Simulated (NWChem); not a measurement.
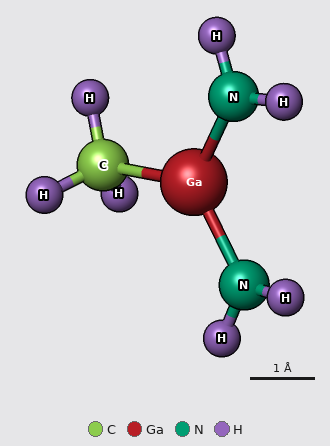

The structure as given in the input (ball-and-stick view, seen at a tilt). Sticks mark near contacts. Bond lengths as drawn: C–Ga 1.96 Å, C–H 1.09 Å, Ga–N 1.82 Å and H–N 1.01 Å.

## Energy and gradient calculation, with input and output: CH7GaN2

CH7GaN2, computed with HF/6-31G, RHF (NWChem 7.3.0).

The geometry comes from this level: PBE0-D4/def2-TZVP.

Input file:
```
start run
memory 2200 mb

geometry units angstroms noautosym nocenter noautoz
   C     -0.606400     1.659100     0.052900
   Ga     0.065300    -0.178100    -0.007400
   N      0.086400    -1.247700     1.468900
   N      0.708400    -0.928200    -1.538500
   H     -0.742600     2.064800    -0.950500
   H      0.094000     2.304200     0.588200
   H     -1.563600     1.702100     0.576200
   H      0.531900    -2.148500     1.500100
   H     -0.110200    -0.903600     2.392600
   H      0.628000    -0.487200    -2.438000
   H      0.974100    -1.894000    -1.623900
end

basis spherical bse
   C library 6-31G
   Ga library 6-31G
   N library 6-31G
   H library 6-31G
end

scf
   thresh 1e-08
   maxiter 80
   print low
end

task scf gradient
```

Run on 1 thread of AMD EPYC (Zen 5), 16 GiB of memory available, shared host.

Run as:
```bash
nwchem run.nw > run.out
```

What the program printed:
```
Northwest Computational Chemistry Package (NWChem) 7.3.0
             --------------------------------------------------------

           Job information
           ---------------

    nwchem branch   = 7.3.0
    use scalapack   = T
    input           = run.nw
    prefix          = run.
    data base       = ./run.db
    status          = startup
    nproc           =        1

           Memory information
           ------------------

    heap     =     72089594 doubles =      550.0 Mbytes
    stack    =     72089599 doubles =      550.0 Mbytes
    global   =    144179200 doubles =     1100.0 Mbytes (distinct from heap & stack)
    total    =    288358393 doubles =     2200.0 Mbytes
    verify   = yes
    hardfail = no

           Directory information
           ---------------------

  0 permanent = .
  0 scratch   = .

                                NWChem Input Module
                                -------------------

 Scaling coordinates for geometry "geometry" by  1.889725989
 (inverse scale =  0.529177249)

                             Geometry "geometry" -> ""
                             -------------------------

 Output coordinates in angstroms (scale by  1.889725989 to convert to a.u.)

  No.       Tag          Charge          X              Y              Z
 ---- ---------------- ---------- -------------- -------------- --------------
    1 C                    6.0000    -0.60640000     1.65910000     0.05290000
    2 Ga                  31.0000     0.06530000    -0.17810000    -0.00740000
    3 N                    7.0000     0.08640000    -1.24770000     1.46890000
    4 N                    7.0000     0.70840000    -0.92820000    -1.53850000
    5 H                    1.0000    -0.74260000     2.06480000    -0.95050000
    6 H                    1.0000     0.09400000     2.30420000     0.58820000
    7 H                    1.0000    -1.56360000     1.70210000     0.57620000
    8 H                    1.0000     0.53190000    -2.14850000     1.50010000
    9 H                    1.0000    -0.11020000    -0.90360000     2.39260000
   10 H                    1.0000     0.62800000    -0.48720000    -2.43800000
   11 H                    1.0000     0.97410000    -1.89400000    -1.62390000

      Atomic Mass
      -----------

      C                 12.000000
      Ga                68.925700
      N                 14.003070
      H                  1.007825

 Effective nuclear repulsion energy (a.u.)     283.7649417783

            Nuclear Dipole moment (a.u.)
            ----------------------------
        X                 Y               Z
 ---------------- ---------------- ----------------
     7.1074484156   -19.1996160440    -0.6699078630

            XYZ format geometry
            -------------------
    11
 geometry
 C                    -0.60640000     1.65910000     0.05290000
 Ga                    0.06530000    -0.17810000    -0.00740000
 N                     0.08640000    -1.24770000     1.46890000
 N                     0.70840000    -0.92820000    -1.53850000
 H                    -0.74260000     2.06480000    -0.95050000
 H                     0.09400000     2.30420000     0.58820000
 H                    -1.56360000     1.70210000     0.57620000
 H                     0.53190000    -2.14850000     1.50010000
 H                    -0.11020000    -0.90360000     2.39260000
 H                     0.62800000    -0.48720000    -2.43800000
 H                     0.97410000    -1.89400000    -1.62390000

 ==============================================================================
                                internuclear distances
 ------------------------------------------------------------------------------
       center one      |      center two      | atomic units |  angstroms
 ------------------------------------------------------------------------------
    2 Ga               |   1 C                |     3.69832  |     1.95707
    3 N                |   2 Ga               |     3.44529  |     1.82317
    4 N                |   2 Ga               |     3.44350  |     1.82222
    5 H                |   1 C                |     2.06141  |     1.09085
    6 H                |   1 C                |     2.06427  |     1.09236
    7 H                |   1 C                |     2.06311  |     1.09175
    8 H                |   3 N                |     1.89998  |     1.00543
    9 H                |   3 N                |     1.89941  |     1.00513
   10 H                |   4 N                |     1.89919  |     1.00501
   11 H                |   4 N                |     1.89977  |     1.00532
 ------------------------------------------------------------------------------
                         number of included internuclear distances:         10
 ==============================================================================

 ==============================================================================
                                 internuclear angles
 ------------------------------------------------------------------------------
        center 1       |       center 2       |       center 3       |  degrees
 ------------------------------------------------------------------------------
    2 Ga               |   1 C                |   5 H                |   111.32
    2 Ga               |   1 C                |   6 H                |   110.45
    2 Ga               |   1 C                |   7 H                |   110.65
    5 H                |   1 C                |   6 H                |   108.13
    5 H                |   1 C                |   7 H                |   108.47
    6 H                |   1 C                |   7 H                |   107.70
    1 C                |   2 Ga               |   3 N                |   121.99
    1 C                |   2 Ga               |   4 N                |   122.24
    3 N                |   2 Ga               |   4 N                |   115.77
    2 Ga               |   3 N                |   8 H                |   123.77
    2 Ga               |   3 N                |   9 H                |   122.75
    8 H                |   3 N                |   9 H                |   111.40
    2 Ga               |   4 N                |  10 H                |   122.90
    2 Ga               |   4 N                |  11 H                |   124.06
   10 H                |   4 N                |  11 H                |   111.51
 ------------------------------------------------------------------------------
                            number of included internuclear angles:         15
 ==============================================================================

                      Basis "ao basis" -> "" (spherical)
                      -----
  [basis functions not shown]

 Summary of "ao basis" -> "" (spherical)
 ------------------------------------------------------------------------------
       Tag                 Description            Shells   Functions and Types
 ---------------- ------------------------------  ------  ---------------------
 C                           6-31G                   5        9   3s2p
 Ga                          6-31G                  11       27   5s4p2d
 N                           6-31G                   5        9   3s2p
 H                           6-31G                   2        2   2s

                                 NWChem SCF Module
                                 -----------------

  ao basis        = "ao basis"
  functions       =    68
  atoms           =    11
  closed shells   =    29
  open shells     =     0
  charge          =   0.00
  wavefunction    = RHF
  input vectors   = atomic
  output vectors  = ./run.movecs
  use symmetry    = F
  symmetry adapt  = F

 Forming initial guess at       0.0s

 Starting SCF solution at       0.4s

       Final RHF  results
       ------------------

         Total SCF energy =  -2073.769409749717
      One-electron energy =  -3455.545673180884
      Two-electron energy =   1098.011321652887
 Nuclear repulsion energy =    283.764941778280

        Time for solution =      9.7s

                              NWChem Gradients Module
                              -----------------------

                         RHF ENERGY GRADIENTS

    atom               coordinates                        gradient
                 x          y          z           x          y          z
   1 C      -1.145930   3.135244   0.099967    0.002826  -0.008680  -0.001135
   2 Ga      0.123399  -0.336560  -0.013984   -0.001507   0.005995   0.000691
   3 N       0.163272  -2.357811   2.775819   -0.009111   0.002415  -0.011292
   4 N       1.338682  -1.754044  -2.907343    0.003953   0.006867   0.011507
   5 H      -1.403311   3.901906  -1.796185   -0.000210   0.001092  -0.004647
   6 H       0.177634   4.354307   1.111537    0.003431   0.001607   0.002533
   7 H      -2.954776   3.216503   1.088860   -0.003782  -0.000770   0.002630
   8 H       1.005145  -4.060076   2.834778    0.006390  -0.006714   0.001021
   9 H      -0.208248  -1.707556   4.521358    0.001152   0.004233   0.007943
  10 H       1.186748  -0.920675  -4.607152   -0.003268   0.003091  -0.007795
  11 H       1.840782  -3.579141  -3.068726    0.000126  -0.009137  -0.001455

 Task  times  cpu:       12.8s     wall:       12.8s
 Total times  cpu:       12.8s     wall:       12.8s
```

Summary:

```csv
quantity,value
outcome,converged
total energy,−2073.769410 hartree
basis functions,68
largest force,0.756 eV/Å
wall time,14 s
peak memory,0.1 GiB
```
